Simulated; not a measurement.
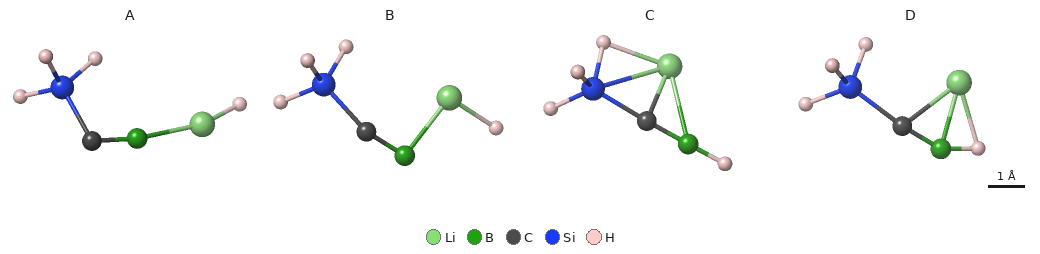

4 geometries from one relaxation of CH4BLiSi, in shuffled order. A ball-and-stick model, seen at a tilt.



These are results of RKS PBE-D4/def2-SVP, not measurements. Set-up: force threshold 0.03 eV/Å; at most 250 steps.

> Order the frames from highest to lowest energy.

A, B, D, C. They are steps 0, 7, 14, 24, at +610.1 kJ/mol, +510.9 kJ/mol, +65.1 kJ/mol relative to the last. An H atom moves most after the best rigid fit: 2.44 Å. By element the largest moves are H 2.44 Å, Li 2.27 Å, C 1.39 Å, B 0.98 Å, Si 0.32 Å. Among the contacts that change: B–H 3.650 → 1.198 Å, H–Li 1.590 → 3.294 Å, Li–Si 4.222 → 2.547 Å, H–Li 3.586 → 2.036 Å. New bonds form: B–H (3.65 → 1.20 Å), C–Li (3.50 → 1.98 Å), Li–Si (4.22 → 2.55 Å). Bonds break: H–Li (1.59 → 3.29 Å). Among the angles between lasting bonds that change: Li–B–C 170.9° → 53.7°, B–C–Si 105.5° → 177.7°, C–Si–H 109.9° → 103.7°. Over 24 geometry steps the energy falls by 610.1 kJ/mol. Largest force component: 0.93 eV/Å at the start, 0.027 eV/Å at the end. Cost: 52 s on 2 threads of Arm Neoverse V1, with other jobs on the host.
